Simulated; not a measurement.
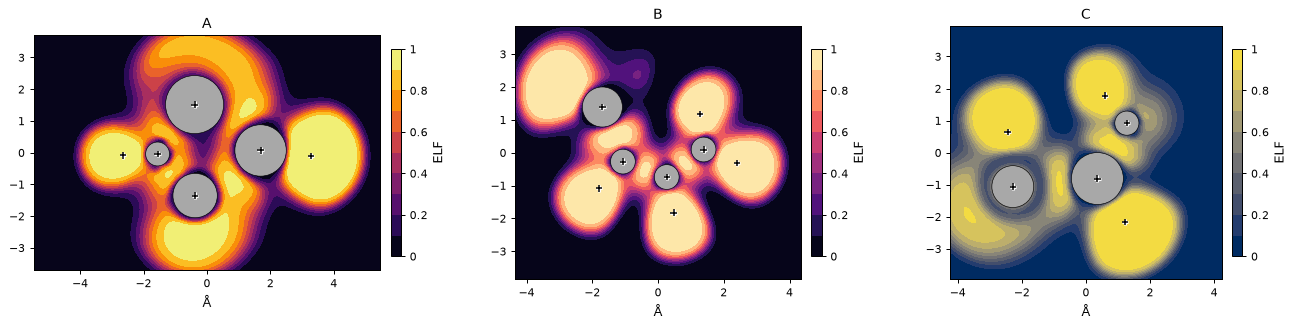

The electron localisation function of 3 systems, each on a plane through atoms (crosses mark nuclei in the plane; grey discs cover the cores).

Theory: isolated molecule in a Gaussian basis; Kohn-Sham density functional theory, functional PBE0.

System 1: C3H6BeLi (doublet), the plane of atoms C1, C3 and H6. Geometry: r2SCAN-D4/def2-SVP.

| atom | x (Å) | y (Å) | z (Å) |
| --- | --- | --- | --- |
| C | -0.1972 | 0.5737 | 0.9617 |
| C | 0.7663 | 0.5392 | -0.0712 |
| C | -1.1430 | -0.4336 | 1.1793 |
| Be | 0.9985 | -0.6450 | -1.3778 |
| Li | -1.1426 | 0.1780 | -1.0535 |
| H | -1.8814 | -0.3682 | 1.9825 |
| H | -1.0948 | -1.3837 | 0.6264 |
| H | -0.2384 | -0.8474 | -2.1206 |
| H | 1.4690 | 1.3879 | -0.0216 |
| H | -0.2471 | 1.4345 | 1.6482 |
| H | 2.1625 | -1.3020 | -1.6619 |

System 2: CH5AlSb (SMILES [CH3][AlH][SbH]) (doublet), the plane of atoms Sb3, Al2 and H7. Geometry: PBE0-D3(BJ)/def2-SVP; core potentials replace the inner electrons of Sb.

```yaml
atoms:
  - { symbol: C, position_ang: [-0.3413, 0.1691, 0.4856] }
  - { symbol: Al, position_ang: [1.3791, 1.0006, 0.9109] }
  - { symbol: Sb, position_ang: [3.7071, -0.2427, 0.6532] }
  - { symbol: H, position_ang: [-0.2510, -0.8664, 0.1248] }
  - { symbol: H, position_ang: [-0.9952, 0.1665, 1.3753] }
  - { symbol: H, position_ang: [-0.8703, 0.7563, -0.2853] }
  - { symbol: H, position_ang: [1.4182, 2.5054, 1.4436] }
  - { symbol: H, position_ang: [2.8907, -1.6494, 0.0852] }
```

System 3: CH2AlGaSi, the molecular plane. Geometry: PBE0-D3(BJ)/def2-SVP.

```yaml
atoms:
  - { symbol: C, position_ang: [0.0109, 1.3735, -0.4141] }
  - { symbol: Al, position_ang: [-0.7670, -1.5792, 0.6992] }
  - { symbol: Ga, position_ang: [-1.7454, 0.6582, 0.0223] }
  - { symbol: Si, position_ang: [1.0430, -0.0106, -0.0409] }
  - { symbol: H, position_ang: [-0.9295, -3.0741, 1.2386] }
  - { symbol: H, position_ang: [0.2801, 2.3664, -0.7890] }
```

Question: Which map belongs to which system?

Answer: Panel A is system 3, CH2AlGaSi: the plane holds C, Al, Ga, Si and H. C–Si (1.77 Å): the ELF peaks at about 0.90 between the atoms: localised, covalent bonding. Panel B is system 1, C3H6BeLi: the plane holds C, Be and H. C–C (1.40 Å): the ELF peaks at about 0.95 between the atoms (a covalent bond). Panel C is system 2, CH5AlSb: the plane holds C, Al, Sb and H. C–Al (1.96 Å): the ELF peaks at about 0.95 between the atoms, as expected for a shared but strongly polarised pair.

Time and hardware: 3 timed runs behind this (inputs of 6 to 11 atoms) took 7.2 to 9.9 s of wall time each, on 2 threads of Arm Neoverse V1 or Arm Neoverse V2. Launch command: `dft run input.yaml --threads 2 --pin off --max-ram 4350MiB --events-out events.jsonl --progress --plain --runs-dir runs`. The hosts were shared with other jobs. The program was a development build.
